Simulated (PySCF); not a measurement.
**C8H9O5SiTc (SMILES C[Si](C)(C)[Tc](<-[C-]#[O+])(<-[C-]#[O+])(<-[C-]#[O+])(<-[C-]#[O+])<-[C-]#[O+]): density, localisation and related maps**

Input

```
{"job": {"kind": "uv", "xc": "B3LYP", "basis": "def2-SVPD", "ip": false, "nstates": 10}, "charge": 0, "multiplicity": 1}
Tc    -0.023829    -0.001475    -1.704541
Si    -0.012598     0.002076     0.904865
C      0.785347     1.573283     1.595653
C     -1.752670    -0.117636     1.636810
C      0.985868    -1.452046     1.592987
H      0.820834     1.515384     2.696304
H      0.220962     2.479040     1.326122
H      1.818386     1.697949     1.234119
H     -2.377760     0.741869     1.349665
H     -2.269608    -1.034743     1.314267
H     -1.688775    -0.135833     2.737508
H      0.557772    -2.424914     1.306578
H      2.031966    -1.428276     1.249020
H      0.996039    -1.402455     2.694555
C      0.039962    -0.018716    -3.668354
O      0.080846    -0.027870    -4.810442
C      1.932537     0.004633    -1.421286
O      3.053590     0.012867    -1.204266
C     -1.997539     0.003332    -1.578456
O     -3.133775     0.008363    -1.472329
C     -0.048506     1.968835    -1.547004
O     -0.070866     3.103488    -1.425375
C     -0.042841    -1.968452    -1.499752
O     -0.063052    -3.099214    -1.346707
```

Launched as:

```sh
OMP_NUM_THREADS=2 python probes_run.py task.json out
```

Geometry: PBE0-D3(BJ)/def2-SVP; core potentials replace the inner electrons of Tc.

Computed with PySCF, B3LYP/def2-SVPD, SCF density, gas phase, scalar-relativistic core potentials on the heavy atoms.

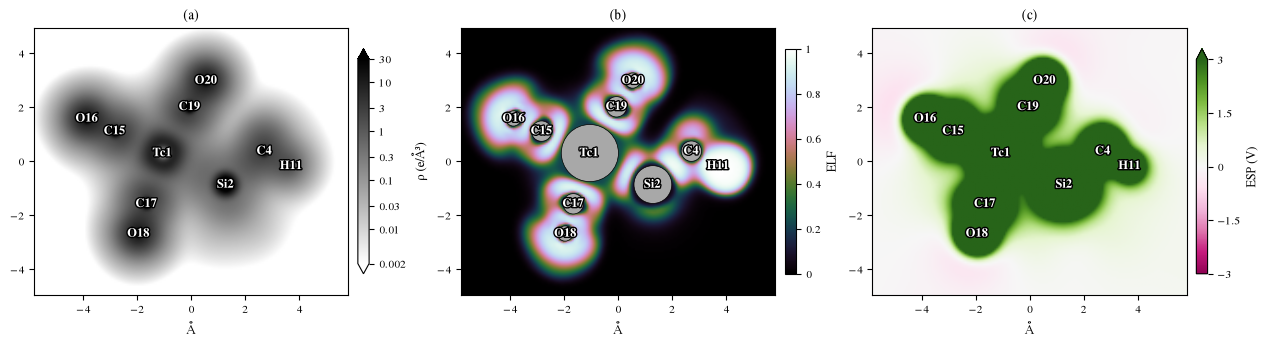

Figure 1. (a) electron density; (b) ELF; (c) molecular electrostatic potential on the plane of atoms C15, Tc1 and C17. Grey discs cover the atomic cores in the ELF map.

Read the bonding off the picture.

Answer. The plane passes through Tc, Si, C, H and O nuclei. C–O (1.14 Å): ρ is about 3.9 e/Å³ halfway; the ELF peaks at about 0.85 between the atoms: a short, multiple covalent bond. C–Si (1.89 Å): ρ at the midpoint is about 0.94 e/Å³; the ELF peaks at about 0.95 between the atoms; a shared electron pair. C–Tc (1.96 Å): ρ at the midpoint is about 0.94 e/Å³; the ELF peaks at about 0.90 in the valence shell of C, 0.5 Å from its nucleus, and is about 0.20 at the midpoint. Si–Tc (2.61 Å): the density is about 0.44 e/Å³ at the midpoint; the ELF peaks at about 0.90 between the atoms. C–H (1.10 Å): ρ is about 1.9 e/Å³ halfway; the ELF climbs to about 1 towards the hydrogen, as it does in any bond to H (a covalent bond by its length). The ELF also peaks beside O18, O16 and O20, away from the bonds: lone-pair regions. In this plane, outside the dense part of the molecule, the potential is most negative (−0.6 V) near O16.

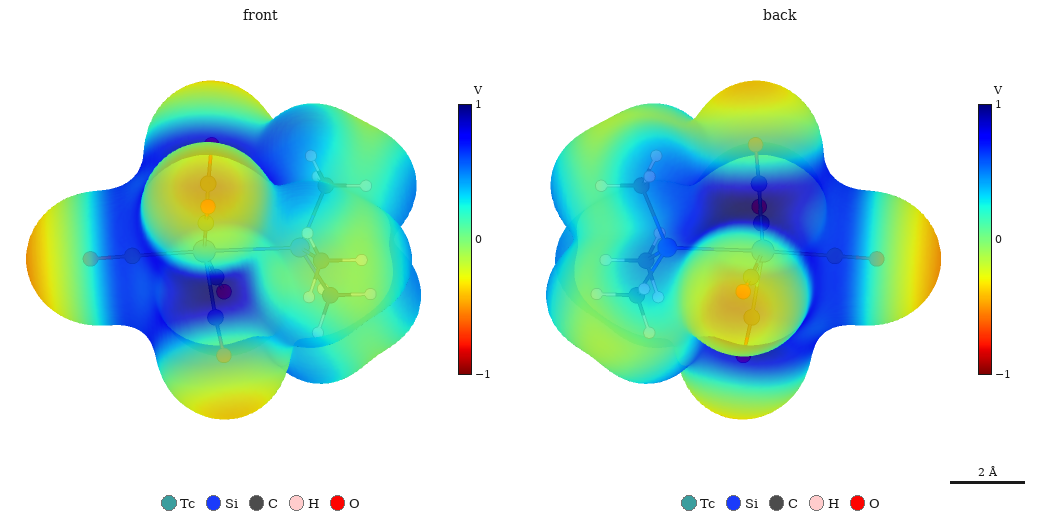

Figure 2. The molecular electrostatic potential painted on the density surface at 0.001 e/bohr³, seen from the front and from behind; red is negative and blue positive.

Which sites attract a positive test charge, and which a negative one?

Answer. A positive charge is drawn to the negative regions and a negative charge to the positive ones. The most negative region (about −0.5 V) lies over O16, the most positive (about +1.0 V) over C17, C19, C21 and C23.

What dipole moment does the calculation give?

Answer. Its dipole moment is 0.50 D.

Run time: the TDDFT B3LYP/def2-SVPD run behind this (24 atoms in its input) needed 2.4 min of wall time on 2 threads of Intel Xeon 6975P-C, with a peak memory of 3.3 GiB. The host was shared with other jobs, which can slow a run.
